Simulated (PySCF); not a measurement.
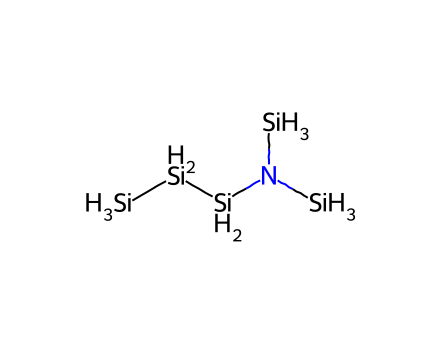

(Drawn from a calculation with PySCF.)

2D structure.

Q: Give its SMILES.

A: [SiH3][SiH2][SiH2]N([SiH3])[SiH3]

Q: What is the molecular formula?

A: H13NSi5.

Q: An optimisation with PBE0-D3(BJ)/def2-SVP gave a structure of which point group?

A: C1. Other conformers may differ.

Cost: the PBE0-D3(BJ)/def2-SVP geometry optimisation behind this (19 atoms in its input) took 4.5 min of wall time on one thread (processor not recorded).
